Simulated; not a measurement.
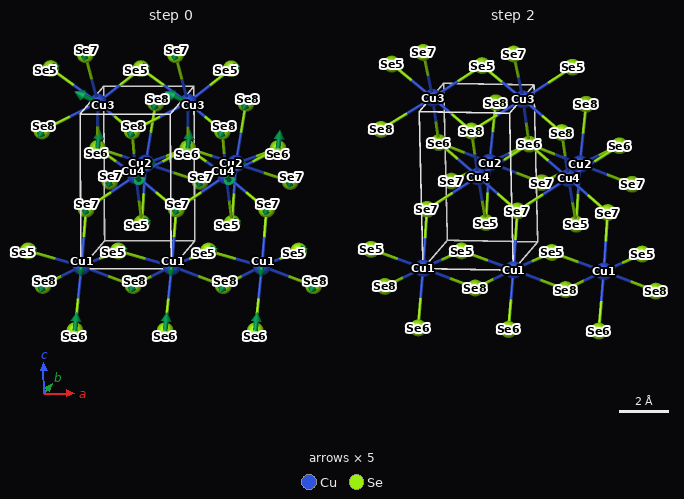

The structure of solid CuSe (a generated structure, set up in P1) (coarse preliminary run) before (left) and after (right) a relaxation, at one scale. The green arrows give the displacements (the part carried along by the change of the cell is left out), 5 times their true length.

Style: ball-and-stick. Shown: the cell of the calculation, repeated 2 × 1 × 1 with one cell outlined, slightly off an axis.

All numbers below come from an electronic-structure code, DFT PBE, scalar-relativistic, plane waves, PAW. Settings: plane-wave cutoff 420 eV; k-point mesh 6 × 4 × 4; occupations gaussian; smearing width 0.2 eV; no spin polarisation; cell and atoms relaxed; force threshold 0.025 eV/Å; at most 60 steps.

Summarise the run.

Answer. The run was cut off at its time limit before the relaxation converged, so the last structure is only a point on the way. Over 2 geometry steps the energy falls by 0.433 eV per cell of the calculation. The largest force component goes from 1.1 to 0.11 eV/Å. Pressure: 4.52 GPa at the start and 0.38 GPa at the end. The largest move relative to the cell is that of Cu3, 0.23 Å along [−3 −1 1]. Largest moves by element: Cu 0.23 Å, Se 0.16 Å. Cell: a unchanged at 3.831 Å, b 5.286 → 5.324 Å (+0.7 %), c 6.647 → 6.742 Å (+1.4 %), α 91.7° → 91.4°, β 87.5° → 89.6°, γ 90.5° → 89.9°. Volume +2.3 %. Among the contacts that change: Cu3–Se8 2.288 → 2.495 Å, Cu1–Se6 2.778 → 2.578 Å, Cu2–Se6 2.345 → 2.524 Å, Cu3–Se5 2.339 → 2.518 Å. Bond angles that change, for instance: Cu2–Se6–Cu4 139.3° → 129.5°, Se5–Cu3–Se8 168.9° → 178.4°, Se5–Cu4–Se6 85.9° → 95.2°. The space group stays P1 (No. 1). Cost: 4.4 min on 1 thread of AMD EPYC 7R43 64-Core Processor (Zen 3) (shared host), peak memory 0.74 GiB.
